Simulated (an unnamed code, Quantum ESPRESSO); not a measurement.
# Mode couplings of Ir (Fm-3m) in a second program, part 3 of 4

Each step names its level of theory.

So far, highest frequency, solved or plainly interpolated (cm⁻¹): step 4 (second program, linear response: Fermi–Dirac smearing of …) 186. The relaxed cell has a = 3.871 Å (conventional setting).

**5. Deformation potentials: PseudoDojo files, cutoff 925.187 eV, Fermi–Dirac smearing of 0.1 eV**

The exported deformation potentials allow the same Gaussian double-delta sums that other programs print.

This step: DFT PBE, scalar-relativistic, plane waves, PseudoDojo norm-conserving pseudopotentials (unnamed code).

input.yaml

```yaml
crystal:
  lattice:
    - [0.0, 1.9355672199, 1.9355672199]
    - [1.9355672199, 0.0, 1.9355672199]
    - [1.9355672199, 1.9355672199, 0.0]
  atoms:
    - { symbol: Ir, position: [0.0, 0.0, 0.0] }
kpoints:
  mp_grid: { grid: [10, 10, 10] }
hamiltonian:
  xc: pbe
  pseudopotentials: { kind: nc, accuracy: standard }
scf:
  occupations: { method: fermi_dirac, width: 0.1 }
  n_extra_bands: 10
output:
  eigenvalues: true
basis:
  ecutwfc: 925.187
phonons:
  method: dfpt
  qmesh: [2, 2, 2]
  temperatures: { t_max: 1000, t_step: 50 }
  qpath:
    path:
      - [[0.0, 0.0, 0.0], [0.5, 0.0, 0.5], [0.625, 0.25, 0.625]]
      - [[0.375, 0.375, 0.75], [0.0, 0.0, 0.0], [0.5, 0.5, 0.5], [0.5, 0.25, 0.75], [0.5, 0.0, 0.5]]
    npoints: 10
  electron_phonon_deformation_potentials: { window_half_width: 2.5 }
```

Run with:

```console
dft run input.yaml --threads 4 --pin off --max-ram 12288MiB --backend cpu --events-out ev --progress --plain --runs-dir out
```

Numbers of over 12 decimals in the logs are rounded to 6 here.

The program printed:

```text
Warning: basis.ecutwfc = 925.187 eV is below the records' recommended 925.187132 eV, and the density's cutoff is lower with it unless basis.ecutrho_ratio is high enough to keep the records' density cutoff: compare with a run at a higher cutoff
[...]
Crystal: 1 atoms, lattice volume = 14.503 Å³
Basis set: ecut = 925.187 eV, 941 PW (Γ), exchange–correlation on 60×60×60 points (8 copies of the dense FFT grid, shifted against one another)
Bands: 19, of which v1, the nominal top of the filled ones, is band 9 counted from 1 (8 counted from 0)
Symmetry: 48 space group operations
k-points: 47 of 1000
[...]
SCF iter   1: F=—  HF=-3133.738604 eV  |F-HF|=—  |Δ(HF+E_count)|=         —  Δρ=5.03e-2  dr2=2.33e-1  ethr=3.10e-3  ⟨swp⟩=5.7  Hψ=5224  notcnv=0  defer=55
[...]
SCF iter   8: F=-3133.672248 eV  HF=-3133.672248 eV  |F-HF|=9.09e-13  |Δ(HF+E_count)|=  4.64e-11  Δρ=1.36e-7  dr2=6.62e-13  ethr=1.00e-12  ⟨swp⟩=12.6  Hψ=5233  notcnv=0
SCF 1 converged in 8 iterations: F = -3133.672248 eV  dr2 = 6.62e-13
NSCF: frozen V_eff on 47 k-points
[...]
DFPT response loops at q = (0, 0, 0) (fractional): preconditioner auto → Kerker (q_TF=auto, 2.801 Å⁻¹) (partly filled bands, converged f_vac=0.000); β = 1.00, the filter's whole step (`scf.mixing.beta` (0.50) is not read by the response loops under this deck's `scf.mixing.preconditioner`; to damp them name `kerker` or `kerker_dos`, under which they read `scf.mixing.beta`, and type it under 1.00, their step now; both keys bind the ground state too); Anderson in place of MSR1; while a model of the screening serves, it and β = 1 on shorter waves in the place of filter and β
[...]
SCF converged after 8 iterations
Free energy (F): -3133.672248 eV
[...]
Internal energy: -3133.638715 eV  (E = F + TS)
E sigma→0 (E₀):  -3133.655482 eV
Entropy (-TS):   -0.033533 eV (-33.533 meV/atom)
Fermi energy:    25.167301 eV
[...]
--- Band table (eV; the first three rows and the last of 47) ---
  k-point 0: bands = [... 5 lower, 21.3731, 21.3731, 21.3731, 23.9662, 23.9662, 38.7897, 44.1698, 44.1698, ... 6 higher]
  k-point 1: bands = [... 5 lower, 21.1592, 21.5469, 21.5469, 23.8628, 23.8628, 39.5055, 42.4837, 44.8791, ... 6 higher]
  k-point 2: bands = [... 5 lower, 20.8246, 21.8131, 21.8131, 23.8779, 23.8779, 39.7888, 41.0678, 46.8190, ... 6 higher]
  k-point 46: bands = [... 5 lower, 19.5711, 21.3997, 23.6968, 26.5367, 32.6857, 33.1166, 34.9853, 38.0897, ... 6 higher]
--- Phonons (Γ-DFPT): 1 representative perturbation + reference (Σ response iterations 2) ---
  ASR residual: 1.896e-3 → 0.000e0 eV/Å²; symmetrization residual: 4.337e-19 eV/Å²
  ASR residual per site (eV/Å²): 1.90e-3
  Γ frequencies (cm⁻¹): 0.00 0.00 0.00
--- Phonons (arbitrary-q DFPT): 3 irreducible q on the 2×2×2 mesh ---
  q = [0.0000, 0.0000, 0.0000] (star 1, of the zone-centre solve; hermiticity 0.00e0, symmetrization 6.86e-16): -0.00 -0.00 0.00
  q = [0.0000, 0.0000, -0.5000] (star 4, 1 solved perturbation in 226 linear systems a pass and spin channel, the states on 116 of 1000 k-point pairs; hermiticity 3.16e-14, symmetrization 1.79e-13): 109.06 109.06 193.08
  q = [0.0000, -0.5000, -0.5000] (star 3, 2 solved perturbations in 204 linear systems a pass and spin channel, the states on 102 of 1000 k-point pairs; hermiticity 2.00e-13, symmetrization 9.26e-14): 140.21 140.21 182.91
  sum rule: each row above includes the acoustic sum rule's correction from the zone centre's row sums; it moved no ω² by more than (1.64 cm⁻¹)²
  mesh force constants: q→R imaginary residual 0.00e0; ASR residual 1.896e-3 → 0.000e0 eV/Å²; symmetrization residual 5.329e-15 eV/Å²
  interpolated dispersion: 62 rows × 3 modes
  density of states and harmonic sums: on the 28×28×28 q-mesh, interpolated from the force constants of a 2×2×2 supercell (no non-analytic term)
  largest difference from the sums on the solved wave vectors: F 7.16e-2 eV, S 1.04e-4 and C_V 3.23e-5 eV/K
  zero-point energy: 0.025095 eV/cell   skipped modes (ω ≤ 0): 3   left out of the sums: 4.56e-5 of the cell's modes: C_V's classical limit lies that fraction below 3 k_B per atom; for a crystal, a wire or a layer, F and S can be off by more, and a phonons.interpolated_qmesh denser along its periods is the remedy for the sampling
Electron–phonon deformation potentials of 2 wavevectors written to <dir>
```

The job ended after 10 s (4 threads of Arm Neoverse V1, shared host; peak memory 1 GiB; 36 s of CPU time).

This step gave:

```yaml
zero_point_energy: 0.02509 eV/cell
share_of_imaginary_modes_in_the_plain_interpolation_between_solved_wavevectors: 0
highest_frequency_solved_or_plainly_interpolated: 193.1 cm⁻¹
debye_temperature_second_moment: 258 K
```

Allen's double-delta sum on the run's k mesh, delta = exp(-(x/sigma)^2)/(sigma sqrt(pi)); at the zone centre the sum is no linewidth. Double-delta sums:

| q1 | q2 | q3 | star | mode | omega (meV) | lambda_q, sigma 0.05 eV | lambda_q, sigma 0.1 eV | lambda_q, sigma 0.2 eV | lambda_q, sigma 0.3 eV | lambda_q, sigma 0.4 eV | half width at sigma 0.2 (meV) | <D²> at sigma 0.2 ((eV/Å)²) | nesting at sigma 0.2 (1/eV²) |
| --- | --- | --- | --- | --- | --- | --- | --- | --- | --- | --- | --- | --- | --- |
| 0 | 0 | -0.5 | 4 | 1 | 13.52 | 5.82e-9 | 0.006097 | 0.0714 | 0.107 | 0.1287 | 0.02155 | 2.78 | 0.1135 |
| 0 | 0 | -0.5 | 4 | 2 | 13.52 | 5.82e-9 | 0.006097 | 0.0714 | 0.107 | 0.1287 | 0.02155 | 2.78 | 0.1135 |
| 0 | 0 | -0.5 | 4 | 3 | 23.94 | 2.58e-9 | 0.002734 | 0.03263 | 0.0445 | 0.05107 | 0.03087 | 3.982 | 0.1135 |
| 0 | -0.5 | -0.5 | 3 | 1 | 17.38 | 0.001967 | 0.1555 | 0.2084 | 0.2047 | 0.1909 | 0.104 | 3.659 | 0.416 |
| 0 | -0.5 | -0.5 | 3 | 2 | 17.38 | 0.001967 | 0.1555 | 0.2084 | 0.2047 | 0.1909 | 0.104 | 3.659 | 0.416 |
| 0 | -0.5 | -0.5 | 3 | 3 | 22.68 | 1.357 | 0.4719 | 0.2383 | 0.1807 | 0.1503 | 0.2023 | 7.116 | 0.416 |

Mean over the q mesh without its centre; few wavevectors enter, so none of the widths can be taken as converged. Coupling constant λ, lambda against Gaussian width:

| Gaussian width (eV) | coupling constant λ, lambda |
| --- | --- |
| 0.050 | 0.583 |
| 0.100 | 0.344 |
| 0.200 | 0.381 |
| 0.300 | 0.401 |
| 0.400 | 0.404 |

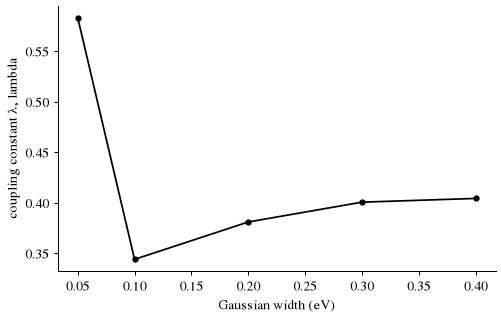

Coupling constant λ, lambda, plotted against Gaussian width.

Among the solved wavevectors the lowest mode, translations apart, is 109 cm⁻¹, so these are real on this k mesh.

**6. Ground state with pw.x**

ph.x needs a tightly converged ground state on the same k mesh; the cell is that of the step before.

This step: DFT PBE, scalar-relativistic, plane waves, PseudoDojo 0.4.1 norm-conserving pseudopotentials (Quantum ESPRESSO 7.5).

pw.in

```
&control
   calculation = 'scf'
   prefix = 'x'
   outdir = './tmp'
   pseudo_dir = './pseudo'
   tprnfor = .true.
   tstress = .true.
/
&system
   ibrav = 0
   nat = 1
   ntyp = 1
   ecutwfc = 68.0
   ecutrho = 272.0
   occupations = 'smearing'
   smearing = 'fd'
   degauss = 0.00734986
   nbnd = 16
/
&electrons
   conv_thr = 1.0d-11
   mixing_beta = 0.5
/
ATOMIC_SPECIES
 Ir    192.2170  Ir.upf
CELL_PARAMETERS angstrom
     0.000000000    1.935567220    1.935567220
     1.935567220    0.000000000    1.935567220
     1.935567220    1.935567220    0.000000000
ATOMIC_POSITIONS crystal
 Ir     0.000000000   0.000000000   0.000000000
K_POINTS automatic
 10 10 10 0 0 0
```

Run with:

```console
OMP_NUM_THREADS=1 mpirun -n 4 pw.x -nk 4 -in pw.in > pw.x.log
```

The program printed:

```text
[banner, memory and clock lines left out]
Program PWSCF v.7.5

     Message from routine setup:
     using ibrav=0 with symmetry is DISCOURAGED, use correct ibrav instead

     G-vector sticks info

     bravais-lattice index     =            0
     lattice parameter (alat)  =       5.1728  a.u.
     unit-cell volume          =      97.8704 (a.u.)^3
     number of atoms/cell      =            1
     number of atomic types    =            1
     number of electrons       =        17.00
     number of Kohn-Sham states=           16
     kinetic-energy cutoff     =      68.0000  Ry
     charge density cutoff     =     272.0000  Ry
     scf convergence threshold =      1.0E-11
     mixing beta               =       0.5000
     number of iterations used =            8  plain     mixing
     Exchange-correlation= PBE
                           (   1   4   3   4   0   0   0)

     celldm(1)=   5.172758  celldm(2)=   0.000000  celldm(3)=   0.000000
     celldm(4)=   0.000000  celldm(5)=   0.000000  celldm(6)=   0.000000

     crystal axes: (cart. coord. in units of alat)
               a(1) = (   0.000000   0.707107   0.707107 )
               a(2) = (   0.707107   0.000000   0.707107 )
               a(3) = (   0.707107   0.707107   0.000000 )

     reciprocal axes: (cart. coord. in units 2 pi/alat)
               b(1) = ( -0.707107  0.707107  0.707107 )
               b(2) = (  0.707107 -0.707107  0.707107 )
               b(3) = (  0.707107  0.707107 -0.707107 )

     PseudoPot. # 1 for Ir read from file:
     ./pseudo/Ir.upf
     Pseudo is Norm-conserving + core correction, Zval = 17.0
     Using radial grid of 1310 points,  8 beta functions with:
                l(1) =   0
                l(2) =   0
                l(3) =   1
                l(4) =   1
                l(5) =   2
                l(6) =   2
                l(7) =   3
                l(8) =   3

     atomic species   valence    mass     pseudopotential
     Ir               17.00   192.21700     Ir( 1.00)

     48 Sym. Ops., with inversion, found

   Cartesian axes

     site n.     atom                  positions (alat units)
         1        Ir     tau(   1) = (   0.0000000   0.0000000   0.0000000  )

     number of k points=    47  Fermi-Dirac smearing, width (Ry)=  0.0073
                       cart. coord. in units 2pi/alat
        k(    1) = (   0.0000000   0.0000000   0.0000000), wk =   0.0020000
        k(    2) = (   0.0707107   0.0707107  -0.0707107), wk =   0.0160000
        k(    3) = (   0.1414214   0.1414214  -0.1414214), wk =   0.0160000
        k(    4) = (   0.2121320   0.2121320  -0.2121320), wk =   0.0160000
        k(    5) = (   0.2828427   0.2828427  -0.2828427), wk =   0.0160000
        k(    6) = (  -0.3535534  -0.3535534   0.3535534), wk =   0.0080000
        k(    7) = (   0.1414214  -0.0000000   0.0000000), wk =   0.0120000
        k(    8) = (   0.2121320   0.0707107  -0.0707107), wk =   0.0480000
        k(    9) = (   0.2828427   0.1414214  -0.1414214), wk =   0.0480000
        k(   10) = (   0.3535534   0.2121320  -0.2121320), wk =   0.0480000
        k(   11) = (  -0.2828427  -0.4242641   0.4242641), wk =   0.0480000
        k(   12) = (  -0.2121320  -0.3535534   0.3535534), wk =   0.0480000
        k(   13) = (  -0.1414214  -0.2828427   0.2828427), wk =   0.0480000
        k(   14) = (  -0.0707107  -0.2121320   0.2121320), wk =   0.0480000
        k(   15) = (   0.0000000  -0.1414214   0.1414214), wk =   0.0240000
        k(   16) = (   0.2828427  -0.0000000   0.0000000), wk =   0.0120000
[...]
k(   40) = (   0.0000000  -0.2828427   0.4242641), wk =   0.0480000
        k(   41) = (  -0.1414214  -0.5656854   0.7071068), wk =   0.0480000
        k(   42) = (  -0.0707107  -0.4949747   0.6363961), wk =   0.0960000
        k(   43) = (   0.0000000  -0.4242641   0.5656854), wk =   0.0480000
        k(   44) = (  -0.7071068   0.1414214   0.0000000), wk =   0.0240000
        k(   45) = (  -0.1414214  -0.4242641   0.7071068), wk =   0.0480000
        k(   46) = (  -0.0707107  -0.3535534   0.6363961), wk =   0.0480000
        k(   47) = (  -0.7071068   0.2828427   0.0000000), wk =   0.0240000

     Dense  grid:     7391 G-vectors     FFT dimensions: (  27,  27,  27)

     Initial potential from superposition of free atoms

     starting charge      16.9998, renormalised to      17.0000
     Starting wfcs are   10 randomized atomic wfcs +    6 random wfcs

     Self-consistent Calculation

     iteration #  1     ecut=    68.00 Ry     beta= 0.50
     Davidson diagonalization with overlap
     ethr =  1.00E-02,  avg # of iterations =  5.1

     Threshold (ethr) on eigenvalues was too large:
     Diagonalizing with lowered threshold

     Davidson diagonalization with overlap
     ethr =  1.02E-04,  avg # of iterations =  3.3

     total energy              =    -230.31745476 Ry
     estimated scf accuracy    <       0.01718666 Ry

     iteration #  2     ecut=    68.00 Ry     beta= 0.50
     Davidson diagonalization with overlap
     ethr =  1.01E-04,  avg # of iterations =  1.9

     total energy              =    -230.32062779 Ry
     estimated scf accuracy    <       0.00064634 Ry

     iteration #  3     ecut=    68.00 Ry     beta= 0.50
     Davidson diagonalization with overlap
     ethr =  3.80E-06,  avg # of iterations =  2.9

     total energy              =    -230.32068519 Ry
     estimated scf accuracy    <       0.00015711 Ry

     iteration #  4     ecut=    68.00 Ry     beta= 0.50
     Davidson diagonalization with overlap
     ethr =  9.24E-07,  avg # of iterations =  1.2

     total energy              =    -230.32069083 Ry
     estimated scf accuracy    <       0.00000086 Ry

     iteration #  5     ecut=    68.00 Ry     beta= 0.50
     Davidson diagonalization with overlap
     ethr =  5.04E-09,  avg # of iterations =  3.4

     total energy              =    -230.32069143 Ry
     estimated scf accuracy    <       0.00000010 Ry

     iteration #  6     ecut=    68.00 Ry     beta= 0.50
     Davidson diagonalization with overlap
     ethr =  5.66E-10,  avg # of iterations =  1.8

     total energy              =    -230.32069144 Ry
     estimated scf accuracy    <          2.9E-09 Ry

     iteration #  7     ecut=    68.00 Ry     beta= 0.50
     Davidson diagonalization with overlap
     ethr =  1.68E-11,  avg # of iterations =  2.3

     total energy              =    -230.32069144 Ry
     estimated scf accuracy    <          3.7E-10 Ry

     iteration #  8     ecut=    68.00 Ry     beta= 0.50
     Davidson diagonalization with overlap
     ethr =  2.20E-12,  avg # of iterations =  2.1

     End of self-consistent calculation

          k = 0.0000 0.0000 0.0000 (   941 PWs)   bands (ev):

   -67.8384 -24.2614 -24.2614 -24.2614  14.2458  21.3731  21.3731  21.3731
    23.9662  23.9662  38.7896  44.1698  44.1698  44.1698  49.6037  58.2961

          k = 0.0707 0.0707-0.0707 (   923 PWs)   bands (ev):

   -67.8328 -24.3323 -24.2712 -24.2712  14.6737  21.1592  21.5469  21.5469
    23.8628  23.8628  39.5055  42.4837  44.8791  44.8791  51.5391  54.8268

          k = 0.1414 0.1414-0.1414 (   917 PWs)   bands (ev):

   -67.8184 -24.5156 -24.2968 -24.2968  15.7901  20.8246  21.8131  21.8131
    23.8779  23.8779  39.7888  41.0678  46.8190  46.8190  49.4894  52.1020

          k = 0.2121 0.2121-0.2121 (   926 PWs)   bands (ev):

   -67.8004 -24.7374 -24.3283 -24.3283  16.9061  21.2439  21.6870  21.6870
    24.5658  24.5658  37.0984  40.6446  47.8424  47.8424  49.0608  49.9778

          k = 0.2828 0.2828-0.2828 (   923 PWs)   bands (ev):

   -67.7858 -24.9131 -24.3536 -24.3536  17.2556  21.4005  21.4005  23.0241
    25.5273  25.5273  33.9758  39.0171  45.1259  45.1259  52.8011  52.8016

          k =-0.3536-0.3536 0.3536 (   912 PWs)   bands (ev):

   -67.7803 -24.9794 -24.3632 -24.3632  17.2648  21.2769  21.2769  24.3915
    25.9789  25.9789  32.1271  38.4450  44.0472  44.0472  54.3580  54.3580

          k = 0.1414-0.0000 0.0000 (   925 PWs)   bands (ev):

   -67.8310 -24.3303 -24.2872 -24.2872  14.8184  20.9525  21.6936  21.6936
    23.4844  24.1326  39.7699  43.1002  44.3997  44.3997  52.6075  54.5322

          k = 0.2121 0.0707-0.0707 (   925 PWs)   bands (ev):

   -67.8195 -24.4665 -24.3178 -24.3066  15.7264  20.5375  21.9754  22.0455
    23.2118  24.3124  41.0167  41.2475  45.0347  45.8127  50.5611  51.9161

          k = 0.2828 0.1414-0.1414 (   931 PWs)   bands (ev):

[...]
k = 0.3536 0.2121-0.2121 (   921 PWs)   bands (ev):

[...]
k =-0.2828-0.4243 0.4243 (   928 PWs)   bands (ev):

[...]
k =-0.2121-0.3536 0.3536 (   925 PWs)   bands (ev):

[...]
k =-0.1414-0.2828 0.2828 (   924 PWs)   bands (ev):

[...]
k =-0.0707-0.2121 0.2121 (   929 PWs)   bands (ev):

[...]
k = 0.0000-0.1414 0.1414 (   923 PWs)   bands (ev):

[...]
k = 0.2828-0.0000 0.0000 (   926 PWs)   bands (ev):

[...]
k = 0.3536 0.0707-0.0707 (   923 PWs)   bands (ev):

[...]
k = 0.4243 0.1414-0.1414 (   926 PWs)   bands (ev):

[...]
k =-0.2121-0.4950 0.4950 (   923 PWs)   bands (ev):

[...]
k =-0.1414-0.4243 0.4243 (   931 PWs)   bands (ev):

[...]
k =-0.0707-0.3536 0.3536 (   924 PWs)   bands (ev):

[...]
k = 0.0000-0.2828 0.2828 (   919 PWs)   bands (ev):

[...]
k = 0.4243 0.0000-0.0000 (   926 PWs)   bands (ev):

[...]
k = 0.4950 0.0707-0.0707 (   929 PWs)   bands (ev):

[...]
k =-0.1414-0.5657 0.5657 (   927 PWs)   bands (ev):

[...]
k =-0.0707-0.4950 0.4950 (   925 PWs)   bands (ev):

[...]
k =-0.0000-0.4243 0.4243 (   927 PWs)   bands (ev):

[...]
k = 0.5657-0.0000 0.0000 (   938 PWs)   bands (ev):

[...]
k =-0.0707-0.6364 0.6364 (   940 PWs)   bands (ev):

[...]
k = 0.0000-0.5657 0.5657 (   930 PWs)   bands (ev):

[...]
k =-0.7071 0.0000 0.0000 (   934 PWs)   bands (ev):

[...]
k = 0.2828 0.1414 0.0000 (   926 PWs)   bands (ev):

[...]
k = 0.3536 0.2121-0.0707 (   925 PWs)   bands (ev):

[...]
k =-0.2828-0.4243 0.5657 (   923 PWs)   bands (ev):

[...]
k =-0.2121-0.3536 0.4950 (   934 PWs)   bands (ev):

[...]
k = 0.4243 0.1414-0.0000 (   921 PWs)   bands (ev):

[...]
k =-0.2121-0.4950 0.6364 (   924 PWs)   bands (ev):

[...]
k =-0.1414-0.4243 0.5657 (   925 PWs)   bands (ev):

[...]
k =-0.0707-0.3536 0.4950 (   928 PWs)   bands (ev):

[...]
k = 0.0000-0.2828 0.4243 (   922 PWs)   bands (ev):

[...]
k =-0.1414-0.5657 0.7071 (   932 PWs)   bands (ev):

[...]
k =-0.0707-0.4950 0.6364 (   931 PWs)   bands (ev):

[...]
k = 0.0000-0.4243 0.5657 (   922 PWs)   bands (ev):

[...]
k =-0.7071 0.1414 0.0000 (   934 PWs)   bands (ev):

   -67.7611 -24.9013 -24.5687 -24.5309  17.9126  18.4269  23.8068  25.1935
    26.5338  29.7301  33.9511  36.1803  37.6038  47.6278  49.2795  52.3595

          k =-0.1414-0.4243 0.7071 (   918 PWs)   bands (ev):

   -67.7659 -24.8074 -24.6430 -24.4832  19.1970  19.6941  20.6767  23.8935
    25.6782  29.9798  34.9401  36.2933  39.7908  47.7902  48.6524  54.5169

          k =-0.0707-0.3536 0.6364 (   926 PWs)   bands (ev):

   -67.7629 -24.7746 -24.7017 -24.5041  19.2583  20.0238  20.6058  23.4547
    26.1036  31.8784  33.0026  36.2046  38.9415  47.6263  49.8864  54.6023

          k =-0.7071 0.2828 0.0000 (   928 PWs)   bands (ev):

   -67.7610 -24.7999 -24.6729 -24.5347  18.8603  19.5711  21.3997  23.6968
    26.5367  32.6857  33.1166  34.9853  38.0897  49.1454  50.4461  51.4724

     the Fermi energy is    25.1673 ev

!    total energy              =    -230.32069144 Ry
     estimated scf accuracy    <          6.5E-12 Ry
     smearing contrib. (-TS)   =      -0.00246469 Ry
     internal energy E=F+TS    =    -230.31822675 Ry

     The total energy is F=E-TS. E is the sum of the following terms:
     one-electron contribution =     -35.26344859 Ry
     hartree contribution      =      29.78326042 Ry
     xc contribution           =     -43.70945249 Ry
     ewald contribution        =    -181.12858608 Ry

     convergence has been achieved in   8 iterations

     Forces acting on atoms (cartesian axes, Ry/au):

     atom    1 type  1   force =     0.00000000    0.00000000    0.00000000

     Total force =     0.000000     Total SCF correction =     0.000000

     Computing stress (Cartesian axis) and pressure

          total   stress  (Ry/bohr**3)                   (kbar)     P=       -5.84
  -0.00003972   0.00000000   0.00000000           -5.84        0.00        0.00
   0.00000000  -0.00003972   0.00000000            0.00       -5.84        0.00
   0.00000000   0.00000000  -0.00003972            0.00        0.00       -5.84

     XML data file, charge density, pseudopotentials, collected wavefunctions
```

Numbers from this step:

- pressure: -0.584 GPa

With these potentials, mesh and smearing the cell is at -0.58 GPa.

(Part 3 of 4 ends here.)

[Logs are printed without paths, hosts, clocks, repeated set-up lines and the standing remarks that a program may print on its own settings, such as how far it seeks lower states.]

[Hosts, paths, dates, database ids (printed as entryN), source tags and the programs' standing remarks are cut or masked in the printed files.]
